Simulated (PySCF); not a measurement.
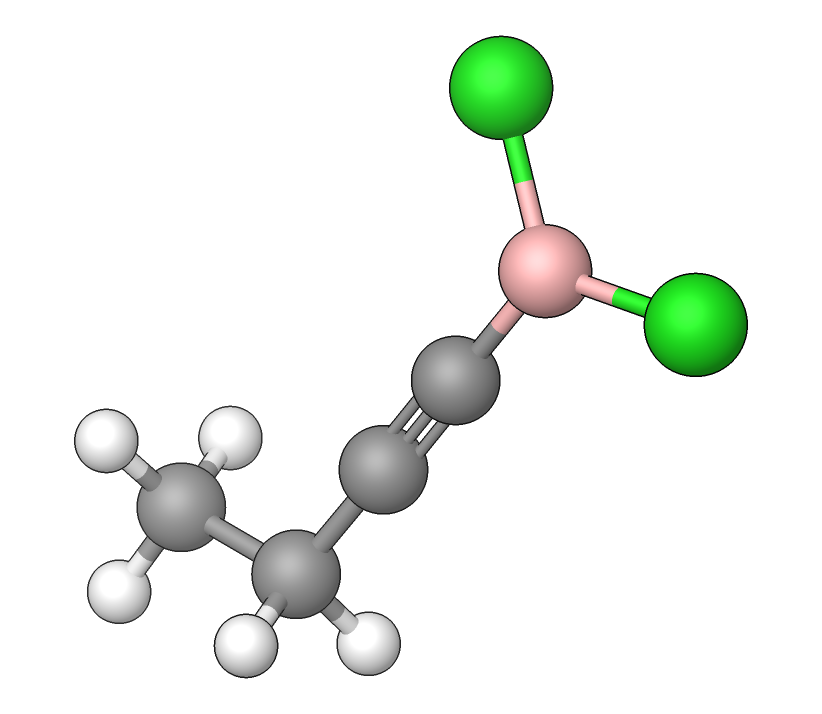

Double and triple bonds are drawn as two and three sticks. Colours: carbon grey, boron pink, chlorine green, hydrogen white.

The computed structure is the end point of a PBE0-D3(BJ)/def2-SVP optimisation. No frequency run is at hand to confirm it as a minimum.

Description:

It has 12 atoms: 4 carbon, 5 hydrogen, 1 boron and 2 chlorine (C₄H₅BCl₂). Its SMILES string is `CCC#CB(Cl)Cl`. It has no ring. Among its groups: alkyne. Coordination: 2 C tetrahedral; 2 C linear; 1 B trigonal planar.

More results for the same structure follow; atom numbers are the same in all pictures, views and colours differ.

### Polarisability

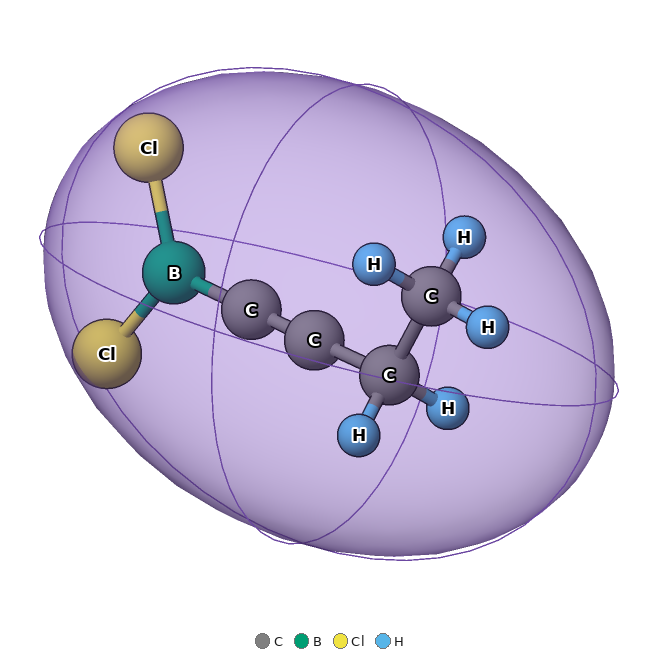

The ellipsoid shows the static dipole polarisability: its half-axes are proportional to the principal values. No frequency run is at hand to confirm it as a minimum. Method: PBE0/def2-TZVP (PySCF 2.14.0).

**How large and how anisotropic is the polarisability?**

Principal values 57.3, 81.9, 127.6 bohr³; mean 88.9 bohr³ (13.18 Å³); anisotropy 61.8 bohr³, so the longest axis is 2.23 times the shortest.

### Excitation

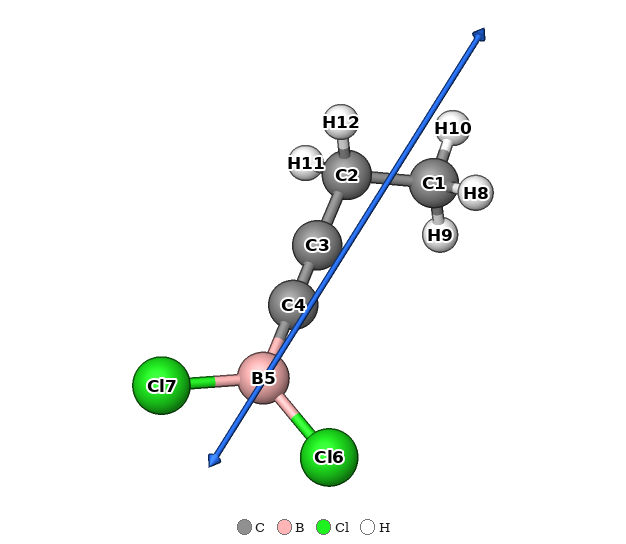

The double arrow shows the direction of the transition dipole to excited singlet state 7 (its length means nothing). No frequency run is at hand to confirm it as a minimum. Level of theory: TDDFT PBE0/def2-TZVP, vertical, gas phase, core orbitals frozen in the response (PySCF 2.14.0).

**How is the transition polarised?**

Nearly parallel to the C2–C3 bond.

**Where does the transition lie, and how strong is it?**

7.39 eV (168 nm), oscillator strength 0.65, mainly HOMO → LUMO+1 (weight 0.65); transition dipole 4.81 D.

### Core levels

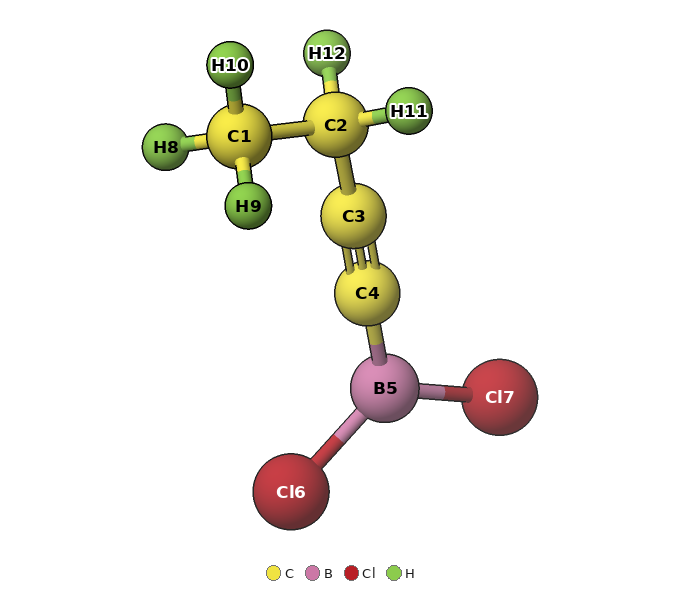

No frequency run is at hand to confirm it as a minimum. Method: delta-SCF UKS SCAN, def2-TZVP on the ionised atom, pcseg-1 elsewhere, spin-free X2C (PySCF 2.14.0).

Give the core-electron binding energies (to vacuum; p and d levels without spin–orbit splitting) of C1 1s, C2 1s, C3 1s, C4 1s, B5 1s, Cl6 1s, Cl6 2p.

```tsv
atom	level	binding energy (eV)
C1	1s	291.5
C2	1s	292.3
C3	1s	291.3
C4	1s	290.6
B5	1s	198.4
Cl6	1s	2833.0
Cl6	2p	207.3
```

Run times: 3 timed runs behind this (inputs of 12 atoms) needed 44 to 54 s of wall time each, on one thread of Arm Neoverse V2. Of these: TDDFT PBE0/def2-TZVP, 48 s; PBE0-D3(BJ)/def2-SVP geometry optimisation, 54 s. The times give a sense of scale, and aren't a controlled comparison. The hosts were shared with other jobs.
